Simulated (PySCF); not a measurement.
Run report: C$_{3}$H$_{9}$LaN$_{6}$, single-point calculation

C$_{3}$H$_{9}$LaN$_{6}$ (La(amd)3), multiplicity 3, computed with UKS BP86, La lcecp-1-SVP with ECP46, N def2-SVP, C def2-SVP, H def2-SVP; non-relativistic Hamiltonian with a scalar-relativistic core potential; density fitting (PySCF 2.14.0).

The run did not end well. It belongs to a series of runs on one base structure; here: multiplicity 3 at the relaxed geometry.

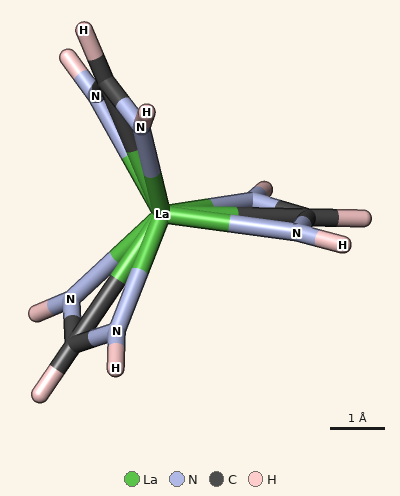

Figure 1. The structure (stick view, seen at a tilt). Sticks mark near contacts.

Input:
```python
mol = gto.M(atom='''
La    -0.00000     0.00000     0.00000
N      2.27565     0.00001     1.14889
N      2.27565     0.00001    -1.14889
C      2.95605     0.00001    -0.00000
H      4.07620     0.00002    -0.00000
H      2.86559     0.00001     1.98493
H      2.86559     0.00001    -1.98493
N     -1.13784     1.97077     1.14889
N     -1.13784     1.97077    -1.14889
C     -1.47804     2.56001     0.00000
H     -2.03812     3.53008     0.00000
H     -1.43281     2.48166     1.98493
H     -1.43281     2.48166    -1.98493
N     -1.13782    -1.97078     1.14889
N     -1.13782    -1.97078    -1.14889
C     -1.47801    -2.56002    -0.00000
H     -2.03808    -3.53010    -0.00000
H     -1.43278    -2.48168     1.98493
H     -1.43278    -2.48168    -1.98493''',
    basis={'La': 'lcecp-1-SVP', 'N': 'def2-SVP', 'C': 'def2-SVP', 'H': 'def2-SVP'},
    ecp={'La': 'lcecp-1-SVP'},
    charge=0, spin=2)
mf = dft.UKS(mol, xc='B88,P86')
mf.grids.atom_grid = (50, 194)  # f atoms: at least (60, 302), unpruned
mf = mf.density_fit()  # La AutoAux, N def2-universal-JKFIT, C def2-universal-JKFIT, H def2-universal-JKFIT
mf.conv_tol = 1e-08; mf.max_cycle = 55
mf.kernel(dm0)
```

The script is an equivalent of the set-up of the self-consistent field. The run itself was carried out by a driver, which started from the orbitals of the step before it where there was one and computed the further properties.

Command:
```bash
OMP_NUM_THREADS=4 python <driver script>
```

What the program printed:
```
init E= -489.628952771707
cycle= 1 E= -472.920167210519  delta_E= 16.7  |g|= 3.11  |ddm|= 5.23
cycle= 2 E= -453.451454596483  delta_E= 19.5  |g|= 3.94  |ddm|= 10.5
cycle= 3 E= -478.660861663313  delta_E= -25.2  |g|= 1.24  |ddm|= 9.46
  HOMO = -0.123158809569  LUMO = -0.113894997009  gap/eV = 0.25208
cycle= 4 E= -477.514814379964  delta_E= 1.15  |g|= 1.78  |ddm|= 2.26
cycle= 5 E= -479.132848886044  delta_E= -1.62  |g|= 0.83  |ddm|= 2.24
cycle= 6 E= -479.41677173419  delta_E= -0.284  |g|= 0.55  |ddm|= 1.35
cycle= 7 E= -479.333721865409  delta_E= 0.083  |g|= 0.556  |ddm|= 1.85
cycle= 8 E= -479.335378492157  delta_E= -0.00166  |g|= 0.535  |ddm|= 1.91
cycle= 9 E= -479.393981817194  delta_E= -0.0586  |g|= 0.464  |ddm|=  1.8
cycle= 10 E= -479.54436343068  delta_E= -0.15  |g|= 0.268  |ddm|=  1.7
cycle= 11 E= -479.565876776186  delta_E= -0.0215  |g|= 0.235  |ddm|= 1.63
cycle= 12 E= -479.54722640123  delta_E= 0.0187  |g|= 0.261  |ddm|= 1.67
cycle= 13 E= -479.565014210444  delta_E= -0.0178  |g|= 0.23  |ddm|= 0.164
cycle= 14 E= -479.542180466293  delta_E= 0.0228  |g|= 0.276  |ddm|= 0.513
cycle= 15 E= -479.552654607315  delta_E= -0.0105  |g|= 0.254  |ddm|= 0.318
cycle= 16 E= -479.559134143818  delta_E= -0.00648  |g|= 0.244  |ddm|= 0.117
cycle= 17 E= -479.562263531143  delta_E= -0.00313  |g|= 0.238  |ddm|= 0.0455
cycle= 18 E= -479.562582204807  delta_E= -0.000319  |g|= 0.237  |ddm|= 0.0762
cycle= 19 E= -479.566207534197  delta_E= -0.00363  |g|= 0.23  |ddm|= 0.0442
cycle= 20 E= -479.494803849056  delta_E= 0.0714  |g|= 0.334  |ddm|= 1.17
...
cycle= 35 E= -479.620583133464  delta_E= -2.08e-07  |g|= 0.00215  |ddm|= 0.001
cycle= 36 E= -479.620582848804  delta_E= 2.85e-07  |g|= 0.00234  |ddm|= 0.000899
cycle= 37 E= -479.620583276064  delta_E= -4.27e-07  |g|= 0.00223  |ddm|= 0.00102
cycle= 38 E= -479.620583636142  delta_E= -3.6e-07  |g|= 0.00216  |ddm|= 0.00107
cycle= 39 E= -479.620583673193  delta_E= -3.71e-08  |g|= 0.00224  |ddm|= 0.00101
cycle= 40 E= -479.620583500901  delta_E= 1.72e-07  |g|= 0.00243  |ddm|= 0.000926
cycle= 41 E= -479.620583479639  delta_E= 2.13e-08  |g|= 0.00251  |ddm|= 0.000922
cycle= 42 E= -479.620582295508  delta_E= 1.18e-06  |g|= 0.003  |ddm|= 0.000784
cycle= 43 E= -479.620579438059  delta_E= 2.86e-06  |g|= 0.00386  |ddm|= 0.000983
cycle= 44 E= -479.620586120226  delta_E= -6.68e-06  |g|= 0.00126  |ddm|= 0.00315
cycle= 45 E= -479.620586471382  delta_E= -3.51e-07  |g|= 0.00128  |ddm|= 0.00155
cycle= 46 E= -479.620587532413  delta_E= -1.06e-06  |g|= 0.000914  |ddm|= 0.00389
cycle= 47 E= -479.620588451268  delta_E= -9.19e-07  |g|= 0.000211  |ddm|= 0.00238
cycle= 48 E= -479.620588653009  delta_E= -2.02e-07  |g|= 0.000688  |ddm|= 0.00201
cycle= 49 E= -479.620589103241  delta_E= -4.5e-07  |g|= 0.00069  |ddm|= 0.00207
cycle= 50 E= -479.620589341345  delta_E= -2.38e-07  |g|= 0.000939  |ddm|= 0.00195
cycle= 51 E= -479.620588374453  delta_E= 9.67e-07  |g|= 0.00191  |ddm|= 0.00161
cycle= 52 E= -479.620586380478  delta_E= 1.99e-06  |g|= 0.00286  |ddm|= 0.00135
cycle= 53 E= -479.620580137074  delta_E= 6.24e-06  |g|= 0.00458  |ddm|= 0.00189
cycle= 54 E= -479.620583303219  delta_E= -3.17e-06  |g|= 0.00379  |ddm|= 0.00104
cycle= 55 E= -479.62058735212  delta_E= -4.05e-06  |g|= 0.00258  |ddm|= 0.00181
```

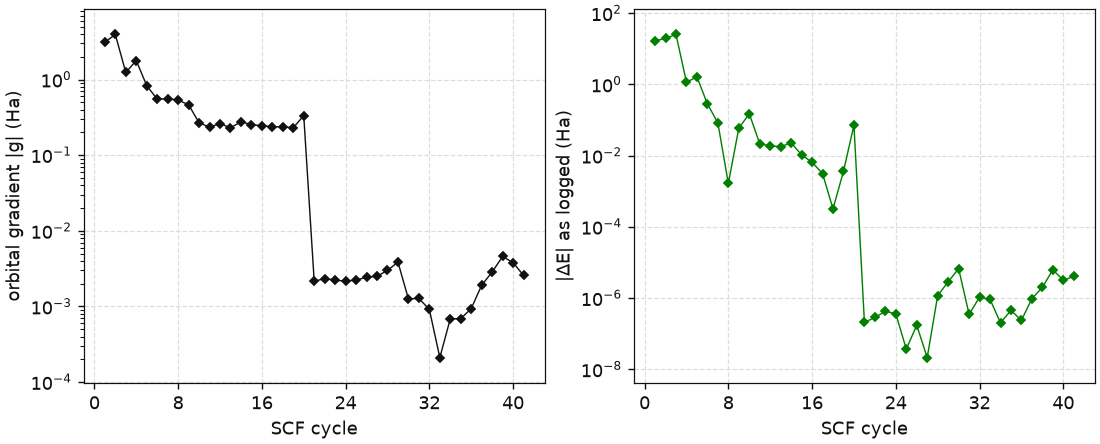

Figure 2. Convergence of the self-consistent field: orbital gradient |g| and size of the energy change against the SCF cycle. All cycles printed in the log are drawn one after another.

```
SCF not converged.
```

What the run reported:

```json
{"quantity": "outcome", "value": "not converged"}
{"quantity": "hardware", "value": "4 threads of Arm Neoverse V1, 24 GiB of memory available, shared host"}
{"quantity": "wall time", "value": "2.9 min (CPU time 12 min)"}
{"quantity": "peak memory", "value": "3.6 GiB"}
```

The run did not converge. Its last values are not results. The SCF reached its limit of 55 cycles.
